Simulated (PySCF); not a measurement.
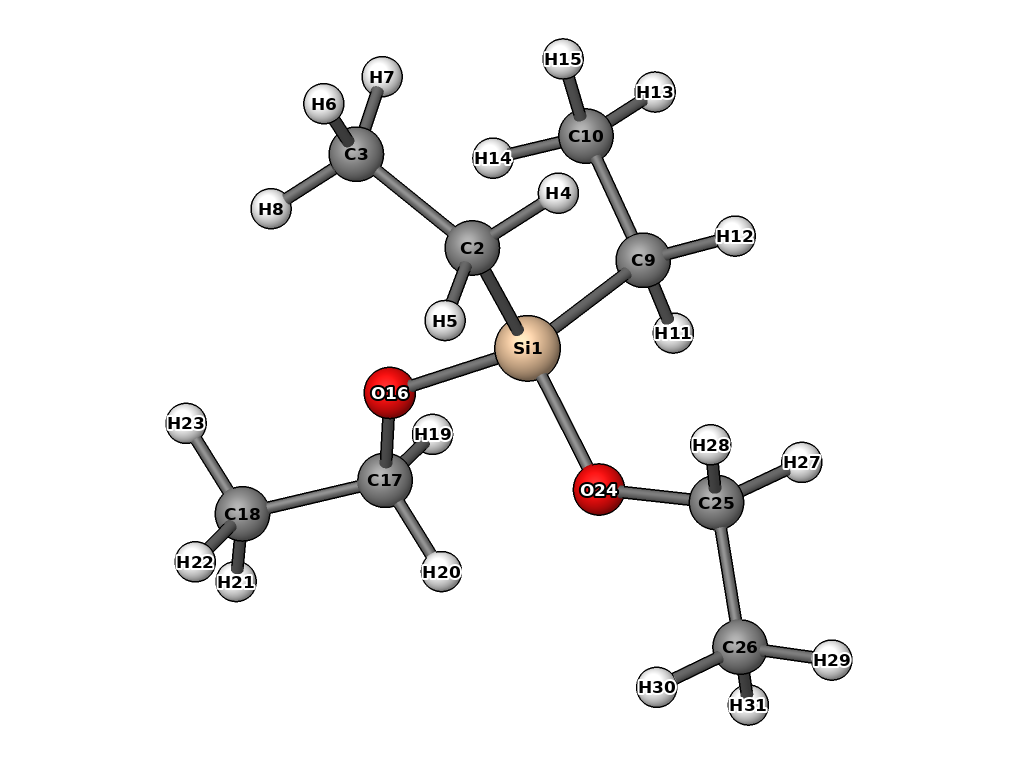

The questions are on ESP-fitted charges. The geometry was computed by an optimisation with PBE0-D3(BJ)/def2-SVP. No frequency run is at hand to confirm it as a minimum. Properties computed with PBE0/pcSseg-1, gas phase (PySCF 2.14.0).

Question: Which atom carries the highest charge (most positive or least negative)?

Answer: Si1 (0.47 e).

Question: And the lowest?

Answer: O24 (−0.47 e).

Give the ESP-fitted charges atom by atom.

| atom | value (e) |
| --- | --- |
| Si1 | 0.47 |
| C2 | −0.06 |
| C3 | −0.25 |
| H4 | 0.02 |
| H5 | 0.06 |
| H6 | 0.07 |
| H7 | 0.06 |
| H8 | 0.07 |
| C9 | 0.08 |
| C10 | −0.37 |
| H11 | 0.00 |
| H12 | 0.00 |
| H13 | 0.09 |
| H14 | 0.10 |
| H15 | 0.10 |
| O16 | −0.41 |
| C17 | 0.35 |
| C18 | −0.45 |
| H19 | 0.00 |
| H20 | −0.01 |
| H21 | 0.10 |
| H22 | 0.12 |
| H23 | 0.11 |
| O24 | −0.47 |
| C25 | 0.43 |
| C26 | −0.42 |
| H27 | −0.05 |
| H28 | −0.04 |
| H29 | 0.10 |
| H30 | 0.11 |
| H31 | 0.11 |

Run time: the PBE0/pcSseg-1 NMR shielding run behind this (31 atoms in its input) took 1.7 min on 2 threads of AMD EPYC 7R43, with a peak memory of 2.3 GiB. The host was shared with other jobs, which can slow a run.
